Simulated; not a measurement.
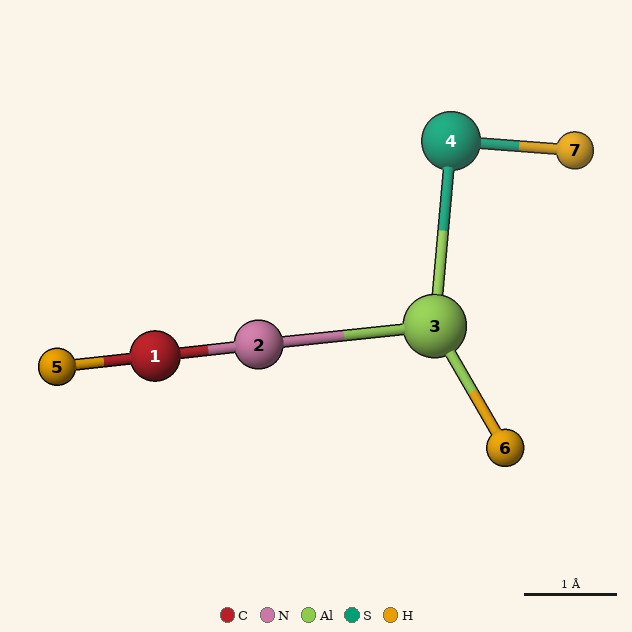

Charge +1, singlet. The geometry was computed by an optimisation with PBE-D4/def2-SVP. No frequency run is at hand to confirm it as a minimum.

Describe the coordination of atom 1.

C1 has 2 neighbours (N2 at 1.16, H5 at 1.10 Å); the arrangement is linear.

How are the neighbours of atom 3 arranged?

Al3 has 3 neighbours (N2 at 1.97, S4 at 2.15, H6 at 1.57 Å); the arrangement is trigonal planar.

What is the geometry at S4?

S4 has 2 neighbours (Al3 at 2.15, H7 at 1.37 Å); the arrangement is bent.

How are the neighbours of atom 2 arranged?

N2 has 2 neighbours (C1 at 1.16, Al3 at 1.97 Å); the arrangement is linear.

Cost: a run of the calculation behind this (7 atoms in its input) needed 14 s (wall time) on 2 threads of Arm Neoverse V2. The host was shared, so the time is rough. The program was a development build.
